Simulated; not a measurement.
**wB97M-V/def2-SVP run of C4H5NS (2-methylthiazole)**

What is the vertical singlet–triplet gap of C4H5NS (2-methylthiazole) at wB97M-V/def2-SVP? 

The results are computed with an electronic-structure code.

65 further runs of the same task are left out: 65 set aside as unsound or not needed. Runs told in other sessions of the task aren't counted.

## 1. Starting point

C4H5NS has 11 atoms, charge 0, and is taken as a singlet. SMILES: `Cc1nccs1`. The coordinates come from a PBE0-D4/def2-TZVP relaxation.

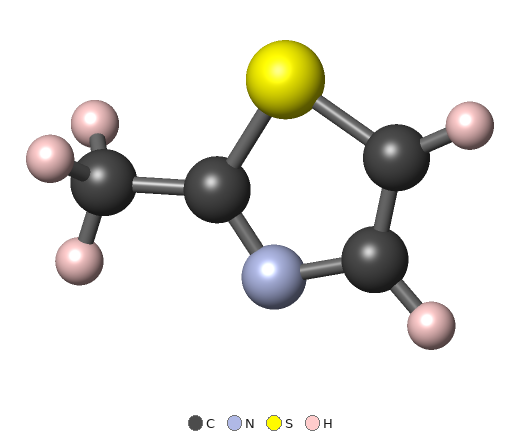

The structure, seen from a chosen angle (carbon dark grey, nitrogen light blue, sulfur yellow, hydrogen pink).

## 2. The energy at wB97M-V/def2-SVP

The input, job.yaml:

```yaml
crystal:
  periodic: [false, false, false]
  atoms:
    - {symbol: C, position_ang: [-0.662820, -0.761290, 1.669770]}
    - {symbol: C, position_ang: [-0.182070, -0.172140, 0.391880]}
    - {symbol: N, position_ang: [1.032700, -0.281240, -0.051200]}
    - {symbol: C, position_ang: [1.184750, 0.360790, -1.245280]}
    - {symbol: C, position_ang: [0.075600, 0.974170, -1.733310]}
    - {symbol: S, position_ang: [-1.221940, 0.738440, -0.648830]}
    - {symbol: H, position_ang: [0.162760, -1.299910, 2.133190]}
    - {symbol: H, position_ang: [-1.489240, -1.456320, 1.504480]}
    - {symbol: H, position_ang: [-1.010630, 0.011020, 2.359900]}
    - {symbol: H, position_ang: [2.150510, 0.351810, -1.733010]}
    - {symbol: H, position_ang: [-0.039610, 1.534670, -2.647590]}
basis:
  gaussian:
    orbitals: def2-SVP
hamiltonian:
  xc: {name: wB97M-V}
output: {orbitals: {seedname: orbitals}}
accuracy: high
```

Run with:

```sh
$ dft run job.yaml --threads 1 --pin off --max-ram 3480MiB --events-out events.jsonl --progress --plain --runs-dir runs
```

Log:

```text
Warning: RAYON_NUM_THREADS=1 ignored (pool sized by the plan → 1); use --threads N
Functional definition: wB97M-V
  name "wB97M-V"
  parameter omega = 0.3/bohr
  parameter cx = 0.15
  parameter cx01 = 1.007
  parameter cx10 = 0.259
  parameter css00 = 0.443
  parameter css04 = -1.437
  parameter css10 = -4.535
  parameter css20 = -3.390
  parameter css43 = 4.278
  parameter cos00 = 1.000
  parameter cos10 = 1.358
  parameter cos20 = 2.924
  parameter cos21 = -8.812
  parameter cos60 = -1.390
  parameter cos61 = 9.142
  parameter b = 6.0
  parameter c = 0.01
  gx(w, u) = 1 - cx + cx01*u + cx10*w
  gss(w, u) = css00 + css04*u^4 + css10*w + css20*w^2 + css43*w^4*u^3
  gos(w, u) = cos00 + cos10*w + (cos20 + cos21*u)*w^2 + (cos60 + cos61*u)*w^6
  exchange = spin_sum(e_x_unif_sr(omega)*gx(b97_w, b97_u_x)) + cx*exact_x_sr(omega) + exact_x_lr(omega)
  correlation = spin_sum(e_c_pw_mod_same_spin*gss(b97_w, b97_u_same))
      + integral(e_c_pw_mod_opposite_spin*gos(b97_w_opposite, b97_u_opposite)) + vv10(b, c)
2739 factors; integrals over basis functions are off by at most 8.0e-9 eV
405 factors; integrals over basis functions are off by at most 2.1e-9 eV
mean field evaluation 1: about -16539.2945 eV, gradient 4.3e1 eV
mean field evaluation 2: about -16539.3269 eV, gradient 4.5e1 eV
mean field evaluation 4: about -16543.8624 eV, gradient 2.3e0 eV
mean field evaluation 8: about -16544.0890 eV, gradient 2.4e-1 eV
mean field evaluation 16: about -16544.0892 eV, gradient 6.7e-4 eV
mean field -16544.08919801 eV, -607.9840640404 hartree, gradient 3.8e-8 eV, S^2 0.000000; 0 other end points of the search recorded, 0 dependent functions left out
reference -16544.08920235 eV, -607.9840641999 hartree; 26, 26 occupied and 87, 87 virtual orbitals, 2739 factors
Total energy: -16544.08920235 eV, -607.9840641999 hartree
```

Wall time 2.5 min (1 thread of Arm Neoverse V1, shared host); peak memory 0.8 GiB.

## 3. The triplet, same level

The input, input.yaml:

```yaml
crystal:
  periodic: [false, false, false]
  atoms:
    - {symbol: C, position_ang: [-0.662820, -0.761290, 1.669770]}
    - {symbol: C, position_ang: [-0.182070, -0.172140, 0.391880]}
    - {symbol: "N", position_ang: [1.032700, -0.281240, -0.051200]}
    - {symbol: C, position_ang: [1.184750, 0.360790, -1.245280]}
    - {symbol: C, position_ang: [0.075600, 0.974170, -1.733310]}
    - {symbol: S, position_ang: [-1.221940, 0.738440, -0.648830]}
    - {symbol: H, position_ang: [0.162760, -1.299910, 2.133190]}
    - {symbol: H, position_ang: [-1.489240, -1.456320, 1.504480]}
    - {symbol: H, position_ang: [-1.010630, 0.011020, 2.359900]}
    - {symbol: H, position_ang: [2.150510, 0.351810, -1.733010]}
    - {symbol: H, position_ang: [-0.039610, 1.534670, -2.647590]}
basis:
  gaussian:
    orbitals: def2-SVP
magnetization:
  spin_polarized: true
  initial_magnetization: 2
hamiltonian:
  xc: {name: wB97M-V}
accuracy: high
output: {orbitals: {seedname: orbitals}}
```

Run with:

```sh
$ dft run input.yaml --threads 1 --pin off --max-ram 3480MiB --events-out events.jsonl --progress --plain --runs-dir runs
```

Log, cut to the lines that bear on the results:

```text
Warning: RAYON_NUM_THREADS=1 ignored (pool sized by the plan → 1); use --threads N
[... 2 set-up lines as earlier in the session ...]
[...]
  gx(w, u) = 1 - cx + cx01*u + cx10*w
  gss(w, u) = css00 + css04*u^4 + css10*w + css20*w^2 + css43*w^4*u^3
  gos(w, u) = cos00 + cos10*w + (cos20 + cos21*u)*w^2 + (cos60 + cos61*u)*w^6
[...]
      + integral(e_c_pw_mod_opposite_spin*gos(b97_w_opposite, b97_u_opposite)) + vv10(b, c)
2739 factors; integrals over basis functions are off by at most 8.0e-9 eV
405 factors; integrals over basis functions are off by at most 2.1e-9 eV
[...]
mean field -16539.97228051 eV, -607.8327701129 hartree, gradient 9.5e-8 eV, S^2 2.018898; 2 other end points of the search recorded, 0 dependent functions left out
reference -16539.97228482 eV, -607.8327702711 hartree; 27, 25 occupied and 86, 88 virtual orbitals, 2739 factors
Total energy: -16539.97228482 eV, -607.8327702711 hartree
```

It took 5.1 min on 1 thread of Arm Neoverse V1, shared host; peak memory 1.4 GiB.

## 4. What came out

Level: wB97M-V/def2-SVP.

| quantity | value |
| --- | --- |
| singlet: total energy | -607.98406 Eh |
| singlet: HOMO energy | -9.08 eV |
| singlet: LUMO energy | 1.65 eV |
| singlet: HOMO–LUMO gap | 10.73 eV |
| triplet: total energy | -607.83277 Eh |
| triplet: HOMO energy (highest over α and β) | -4.92 eV |
| triplet: LUMO energy (lowest over α and β) | -2.30 eV |
| triplet: ⟨S²⟩ | 2.019 |
| vertical energy of the triplet above the singlet | 4.117 eV |

At this shape the triplet lies 4.12 eV (397 kJ/mol) above the singlet.
